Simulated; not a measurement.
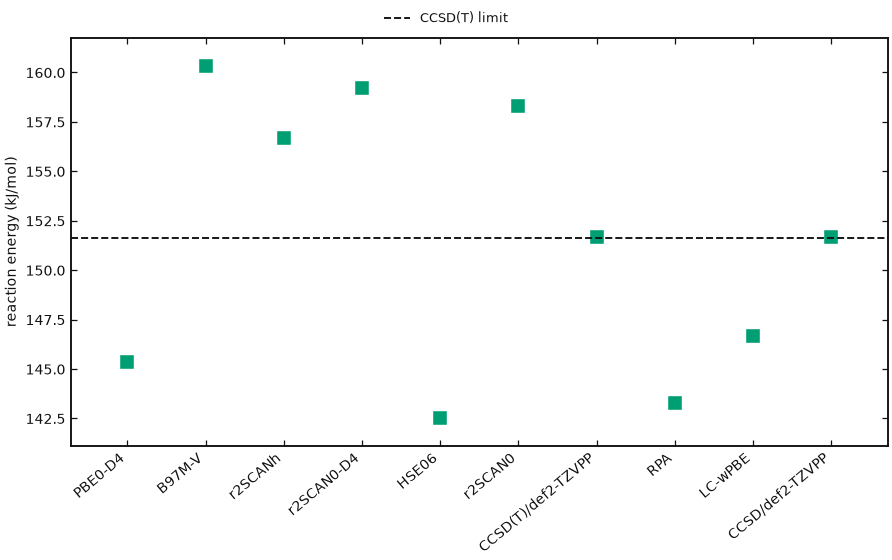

Electronic reaction energy of Si₂SF₆ (F[Si](F)(F)S[Si](F)(F)F) + CH₄F₂Si (C[SiH](F)F) → Si₂HF₅ (F[SiH](F)[Si](F)(F)F) + CH₃F₃SSi (CS[Si](F)(F)F) (SMILES in brackets) at several levels (functionals in def2-TZVPP unless a basis is named), isolated molecules at PBE0-D4 triple-zeta geometries, minima by their frequencies, no zero-point or thermal terms. The line is frozen-core CCSD(T) at the basis limit (MP2 extrapolated from triple and quadruple zeta, plus CCSD(T) less MP2 in a smaller set). RPA holds a correlation term that converges slowly with the basis, so part of the distance to the limit is basis error. No dispersion term is added to r2SCANh, HSE06, r2SCAN0 and LC-wPBE. The distance of CCSD(T)/def2-TZVPP and CCSD/def2-TZVPP to the limit includes basis error.

Question: Which level comes closest to the line (CCSD(T) limit), and which misses most?

Answer: Closest CCSD/def2-TZVPP (151.7 kJ/mol) and CCSD(T)/def2-TZVPP (151.7 kJ/mol), against 151.6 kJ/mol; farthest HSE06 (142.5 kJ/mol).

Question: What range do the values span, the line included?

Answer: From 142.5 kJ/mol (HSE06) to 160.3 kJ/mol (B97M-V).
